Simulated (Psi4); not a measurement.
# UMP3/def2-TZVPP run of BNH3 (SMILES B[NH])

What is the vertical doublet–quartet gap of BNH3 at UMP3/def2-TZVPP? Input form: a Python script.

The results are computed with Psi4 1.11.

1 further run of the same task is left out (it didn't finish).

**1. The structure to begin with**

The species is BNH3 (5 atoms), meant as a doublet with charge 0. As SMILES, `B[NH]`. Geometry: relaxed at PBE0-D4/def2-TZVP.

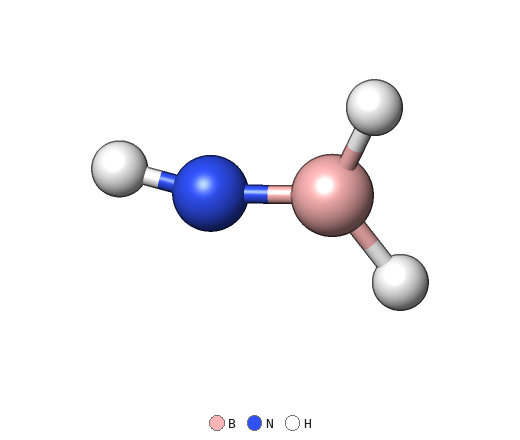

The structure, seen from a chosen angle (boron pink, nitrogen blue, hydrogen white).

**2. A single-point energy at UMP3/def2-TZVPP**

bh3n.xyz reads:

```xyz
5
BH3N
B     -0.310800    -0.370100    -0.091600
N      0.531200     0.655200    -0.019800
H     -0.414800    -1.107400     0.862500
H     -0.964100    -0.573100    -1.081900
H      1.208400     1.321700     0.289300
```

job.py reads:

```python
import psi4

psi4.set_memory('1600 MB')
psi4.set_num_threads(1)
psi4.set_output_file('output.dat', False)

with open('bh3n.xyz') as f:
    atoms = ''.join(f.readlines()[2:])
molecule = psi4.geometry('0 2\n' + atoms + 'symmetry c1\nno_reorient\nno_com')

psi4.set_options({
    'basis': 'def2-TZVPP',
    'reference': 'uhf',
    'puream': True,
    'e_convergence': 1e-09,
    'd_convergence': 1e-08,
    'scf_type': 'pk',
    'num_frozen_docc': 2,
    'maxiter': 200,
    'mp_type': 'conv',
})

result = psi4.energy('mp3')
print(f'mp3 energy: {result:.10f} Eh')
for k, v in sorted(psi4.core.scalar_variables().items()):
    print(f'{k:45s} {v:18.10f}')
```

Launch:

```sh
$ python job.py
```

output.dat:

```text
[...]
  Running in c1 symmetry.
[...]
  Nuclear repulsion =   27.148135806541628
[...]
  Multiplicity = 2
[...]
  Nalpha       = 8
  Nbeta        = 7
[...]
    Number of basis functions: 104
[...]
   @UHF iter   1:   -80.73890143479881   -8.48508e-01   4.13195e-03 ADIIS/DIIS
[...]
   @UHF iter  15:   -80.87563611670780   -2.50111e-12   3.77053e-09 DIIS
[...]
   @S^2 Observed:                7.739080630E-01
[...]
    Orbital Energies [Eh]
    ---------------------
    Alpha Occupied:
       1A    -15.597981     2A     -7.590378     3A     -1.190318
       4A     -0.774659     5A     -0.606957     6A     -0.585670
       7A     -0.483513     8A     -0.429373
    Alpha Virtual:
       9A      0.120306    10A      0.123932    11A      0.159775
      12A      0.171355    13A      0.190858    14A      0.261370
      15A      0.290387    16A      0.317423    17A      0.452133
      18A      0.472090    19A      0.527190    20A      0.529466
      21A      0.542650    22A      0.580200    23A      0.601844
      24A      0.663048    25A      0.677861    26A      0.753868
[...]
  @UHF Final Energy:   -80.87563611670780
   => Energetics <=
    Nuclear Repulsion Energy =             27.1481358065416281
    One-Electron Energy =                -162.3209161503944244
    Two-Electron Energy =                  54.2971442271450044
    Total Energy =                        -80.8756361167077955
  UHF NO Occupations:
  HONO-2 :    6  A 1.9967541
  HONO-1 :    7  A 1.9946335
[...]
 Multipole Moments:
 ------------------------------------------------------------------------------------
     Multipole            Electronic (a.u.)      Nuclear  (a.u.)        Total (a.u.)
 ------------------------------------------------------------------------------------
 L = 1.  Multiply by 2.5417464519 to convert [e a0] to [Debye]
 Dipole X            :         -3.3323145            3.7679249            0.4356105
 Dipole Y            :         -4.0349649            4.4920680            0.4571031
 Dipole Z            :          1.1497259           -0.9953188            0.1544071
 Magnitude           :                                                    0.6500317
[...]
	SCS-MP2 Total Energy (a.u.)        :   -81.16147760810254
	SOS-MP2 Total Energy (a.u.)        :   -81.16386967584180
[...]
	SOS-PI-MP2 Total Energy (a.u.)     :   -81.18604148808288
[...]
	MP2 Total Energy (a.u.)            :   -81.15669347262404
[...]
	SCS-MP3 Total Energy (a.u.)        :   -81.16737779426616
[...]
	MP3 Total Energy (a.u.)            :   -81.18029421727850
[...]
```

Wall time 2.6 min (1 thread of Intel Xeon at 2.50GHz (Skylake/Cascade Lake), shared host); peak memory 1.5 GiB.

**3. The quartet at the same level**

bh3n.xyz is that of step 2.

calc.py reads:

```python
import psi4

psi4.set_memory(1600000000)
psi4.set_num_threads(1)
psi4.set_output_file('run.log', False)

with open('bh3n.xyz') as f:
    atoms = ''.join(f.readlines()[2:])
mol = psi4.geometry('0 4\n' + atoms + 'symmetry c1')

psi4.set_options({
    'reference': 'uhf',
    'puream': True,
    'e_convergence': 1e-09,
    'd_convergence': 1e-08,
    'scf_type': 'pk',
    'num_frozen_docc': 2,
    'maxiter': 200,
    'mp_type': 'conv',
})

e = psi4.energy('mp3/def2-TZVPP', molecule=mol)
print('E =', round(e, 9))
```

Launch:

```sh
$ python calc.py
```

run.log:

```text
[...]
  Running in c1 symmetry.
[...]
  Nuclear repulsion =   27.148135806541628
[...]
  Multiplicity = 4
[...]
  Nalpha       = 9
  Nbeta        = 6
[...]
    Number of basis functions: 104
[...]
   @UHF iter   1:   -80.61935960200941   -7.28966e-01   2.60132e-03 DIIS/ADIIS
[...]
   @UHF iter  15:   -80.68114485762342   -1.28466e-11   9.30444e-09 DIIS
[...]
   @S^2 Observed:                3.781348879E+00
[...]
    Orbital Energies [Eh]
    ---------------------
    Alpha Occupied:
       1A    -15.734446     2A     -7.553109     3A     -1.337544
       4A     -0.874581     5A     -0.704977     6A     -0.696207
       7A     -0.593880     8A     -0.441239     9A     -0.190779
    Alpha Virtual:
      10A      0.081988    11A      0.149784    12A      0.168971
      13A      0.188865    14A      0.232018    15A      0.260963
      16A      0.320577    17A      0.405694    18A      0.427725
      19A      0.437004    20A      0.504843    21A      0.518732
      22A      0.545131    23A      0.567059    24A      0.634219
      25A      0.637512    26A      0.738937    27A      0.820619
[...]
  @UHF Final Energy:   -80.68114485762342
   => Energetics <=
    Nuclear Repulsion Energy =             27.1481358065416281
    One-Electron Energy =                -161.4307264041654548
    Two-Electron Energy =                  53.6014457400003934
    Total Energy =                        -80.6811448576234227
  UHF NO Occupations:
  HONO-2 :    7  A 1.0000000
  HONO-1 :    8  A 1.0000000
[...]
 Multipole Moments:
 ------------------------------------------------------------------------------------
     Multipole            Electronic (a.u.)      Nuclear  (a.u.)        Total (a.u.)
 ------------------------------------------------------------------------------------
 L = 1.  Multiply by 2.5417464519 to convert [e a0] to [Debye]
 Dipole X            :          1.4389904           -0.1195010            1.3194894
 Dipole Y            :          1.8111891           -0.2989976            1.5121915
 Dipole Z            :          0.0289556            0.2333867            0.2623423
 Magnitude           :                                                    2.0240056
[...]
	SCS-MP2 Total Energy (a.u.)        :   -80.93256721247442
	SOS-MP2 Total Energy (a.u.)        :   -80.93288757529807
[...]
	SOS-PI-MP2 Total Energy (a.u.)     :   -80.95225239973459
[...]
	MP2 Total Energy (a.u.)            :   -80.93192648682714
[...]
	SCS-MP3 Total Energy (a.u.)        :   -80.93967698077408
[...]
	MP3 Total Energy (a.u.)            :   -80.96036556002578
[...]
```

On the terminal:

```text
E = -80.96036556
```

Wall time 1.7 min (1 thread of Intel Xeon at 2.50GHz (Skylake/Cascade Lake), shared host); peak memory 1.6 GiB.

**4. Outcome**

Level: UMP3/def2-TZVPP, 2 core orbitals frozen.

| quantity | value |
| --- | --- |
| doublet: total energy | -81.18029 Eh |
| doublet: HOMO energy (Hartree–Fock orbitals) (highest over α and β) | -11.68 eV |
| doublet: LUMO energy (Hartree–Fock orbitals) (lowest over α and β) | 2.18 eV |
| doublet: correlation energy (2 core orbitals frozen) | -304.7 mEh |
| doublet: ⟨S²⟩ of the reference determinant | 0.774 |
| quartet: total energy | -80.96037 Eh |
| quartet: HOMO energy (Hartree–Fock orbitals) (highest over α and β) | -5.19 eV |
| quartet: LUMO energy (Hartree–Fock orbitals) (lowest over α and β) | -0.31 eV |
| quartet: correlation energy (2 core orbitals frozen) | -279.2 mEh |
| quartet: ⟨S²⟩ of the reference determinant | 3.781 |
| vertical energy of the quartet above the doublet | 5.985 eV |

In words: At this shape the quartet lies 5.98 eV (577 kJ/mol) above the doublet.
